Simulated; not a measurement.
**Run report: GeSi, Wannier-function calculation**

GeSi (Pm-3m, 2 atoms in the cell), set up with DFT, PBE, plane waves, PAW.

The structure was built on a prototype by a generator. The geometry comes from this level: r2SCAN.

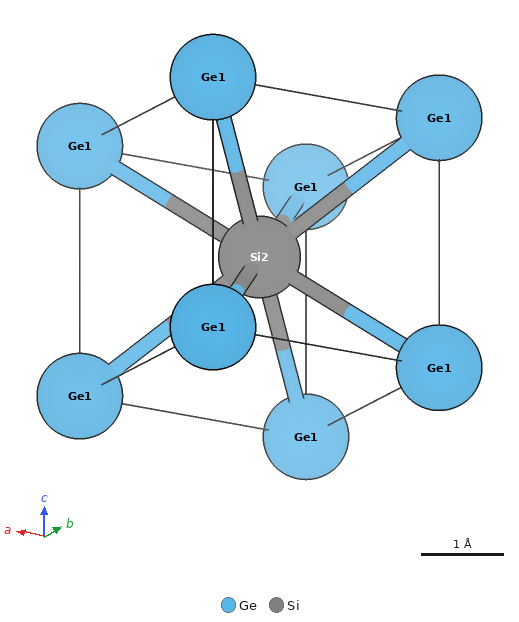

Fig. 1: The structure as given in the input (ball-and-stick view of the cell of the calculation, seen at an oblique angle; atoms are numbered from 1 in the order of the input).

Input
```yaml
crystal:
  lattice:
    - [3.210150632, 0.0, 0.0]
    - [0.0, 3.210150632, 0.0]
    - [0.0, 0.0, 3.210150632]
  atoms:
    - { symbol: Ge, position: [0.0, 0.0, 0.0] }
    - { symbol: Si, position: [0.5, 0.5, 0.5] }
kpoints:
  mp_grid: { grid: [6, 6, 6] }
  band_path:
    path:
      - [[0.0, 0.0, 0.0], [8.174920793373e-50, 0.5, -2.031911459181e-67], [0.5, 0.5, -2.199816749705e-34], [0.0, 0.0, 0.0], [0.5, 0.5, 0.5], [8.174920793373e-50, 0.5, -2.031911459181e-67]]
      - [[0.5, 0.5, 0.5], [0.5, 0.5, -2.199816749705e-34]]
    npoints: 10
hamiltonian:
  xc: pbe
scf:
  occupations: { method: fermi_dirac, width: 0.02 }
  n_extra_bands: 6
output:
  forces: false
  stress: false
  eigenvalues: true
  wannier:
    kmesh: [6, 6, 6]
    projections: [{ species: Ge, l: s, shell: 4 }, { species: Ge, l: p, shell: 4 }]
    minimise: true
    write_hr: true
    conv_tol: 1.0e-08
    max_iter: 1000
    disentanglement: { window: [5.88, 17.88], frozen_window: [1.88, 21.88] }
```

Machine: 4 threads of Arm Neoverse V1, 24 GiB of memory available, shared host.

Launched with:
```bash
dft run input.yaml --threads 4 --pin off --max-ram 3686MiB --backend cpu --events-out ev --progress --plain --runs-dir out
```

Output
```
Error: invalid value for `output.wannier.disentanglement.frozen_window`: [1.88, 21.88] eV must nest inside the outer window [5.88, 17.88] eV
```

What the run reported

```json
{"quantity": "outcome", "value": "refused by the program"}
{"quantity": "space group (tolerance 0.01 Å)", "value": "Pm-3m (221)"}
```

Some settings of this run were drawn to be unusual or wrong. The program refused the input: “invalid value for `output.wannier.disentanglement.frozen_window`: [1.88, 21.88] eV must nest inside the outer window [5.88, 17.88] eV”

The run behind this (2 atoms in its input) lasted 0.06 s of wall time on 4 threads of Arm Neoverse V1. The machine was shared, and the program was a development build.
